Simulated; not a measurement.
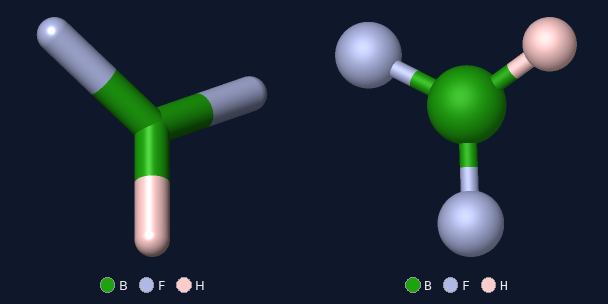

Two views of one molecule.

The geometry was computed by an optimisation with PBE0-D4/def2-TZVP.

Describe the molecule.

Formula BF2H. The point group is C2v. All atoms lie on one plane. Coordination: 1 B trigonal planar.

The parts below concern this one geometry. Atoms keep their numbers from picture to picture.

## Geometry

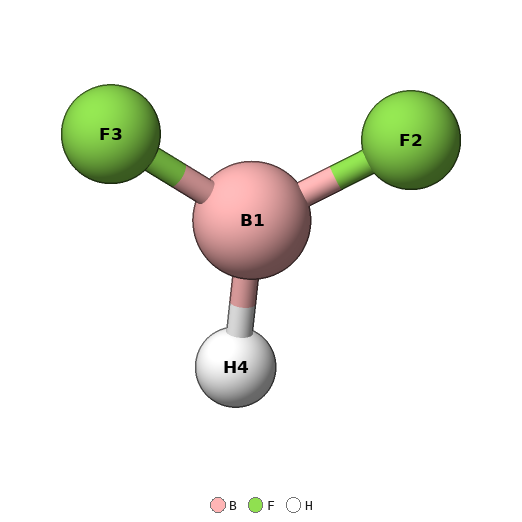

Atoms carry their numbers in the input.

Give the bond lengths.

```json
{"bond": "B1–F2", "length (Å)": "1.313"}
{"bond": "B1–F3", "length (Å)": "1.313"}
{"bond": "B1–H4", "length (Å)": "1.191"}
```

## Vibrations

Harmonic vibrations computed with RKS PBE0-D4/def2-TZVP at a stationary point of the same level.

How many vibrational modes are there, and where do they lie?

6 modes: 539, 925, 1088, 1187, 1445, 2691 cm⁻¹.

## Electronic properties

Method: RKS PBE0-D4/def2-TZVPP.

What is the HOMO energy (Kohn–Sham orbital)?

−10.86 eV.

Give the HOMO–LUMO gap at this level.

10.54 eV.

## Dipole moment

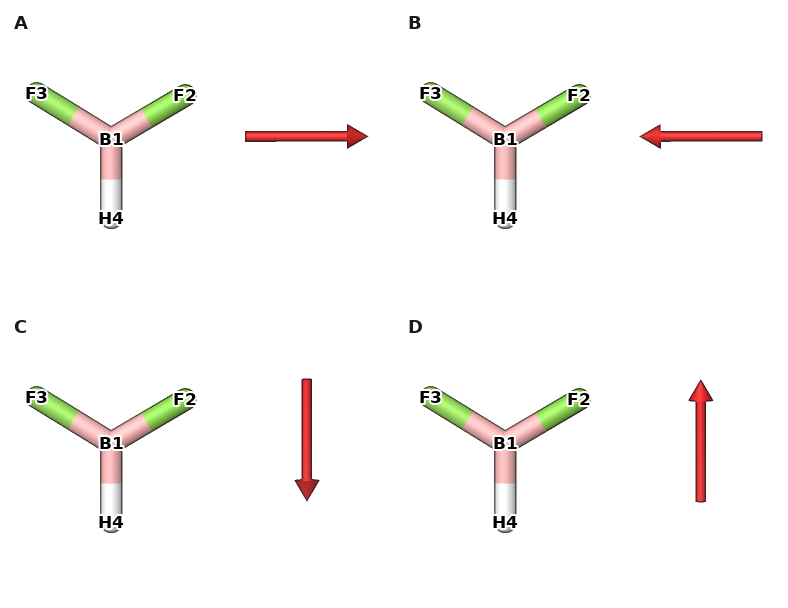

The same molecule four times, each with an arrow. Properties computed with RKS PBE0-D4/def2-TZVP.

Which arrow points along the dipole moment, from the negative to the positive end?

C. The dipole moment is 0.89 D; it points from the side of F2, F3 to the side of H4 (the outermost atoms at the two ends).

Wall-clock times with 4 atoms in the input: PBE0-D4/def2-TZVPP, 0.96 s; PBE0-D4/def2-TZVP relaxation, 7.5 s; PBE0-D4/def2-TZVP vibrational analysis, 20 s. They ran on 4 threads of Intel Xeon at 2.5 GHz. Launch command: `dft run in.yaml --threads 4 --pin off --events-out ev --progress --plain --max-ram 9574MiB`. Each time covers all that its run computed. The hosts were shared, so the times are rough. The program was a development build.
